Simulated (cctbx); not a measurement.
# What bonding does to the structure factors of BaS

BaS in the cubic space group Fm3̄m; a = 6.444 Å. Static structure factors of the conventional cell, from a PBE density from GPAW (a 450 eV cutoff and 5 × 5 × 5 k-points), are set against those of free spherical atoms at the same places. The cell and the atoms were relaxed with PBE first.

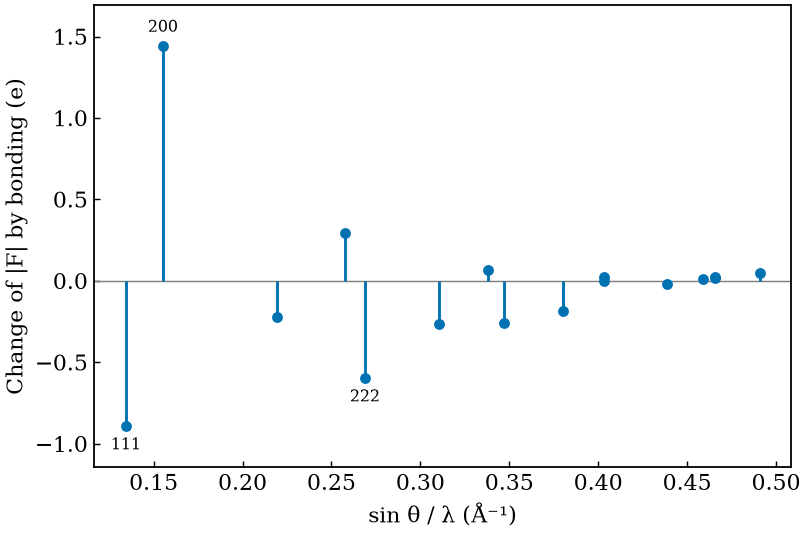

Among the reflections shown the largest change is on 200: |F| goes from 239.79 to 241.23 e, a change of +0.6 %. Past 0.31 Å⁻¹ no reflection shown changes by more than 0.27 e. Bonding rearranges the outer electrons, which are spread out and therefore scatter to small angles alone.

Values given without a source come from calculations.

Wall times in the study that this comes from, which may hold more runs than are used here (BaS), on shared hosts:

| program | run | level | atoms | k-mesh | cutoff | hardware | wall time |
| --- | --- | --- | --- | --- | --- | --- | --- |
| GPAW | SCF and density | PBE | 2 | 5×5×5 | 450 eV | 4 MPI ranks of Arm Neoverse V1 | 5.1 s |
| cctbx | structure factors | – | – | – | – | 1 thread of Arm Neoverse V1 | 0.31 s |

Each time is that of one step. Some steps read the files of earlier runs, which need not all be listed here.
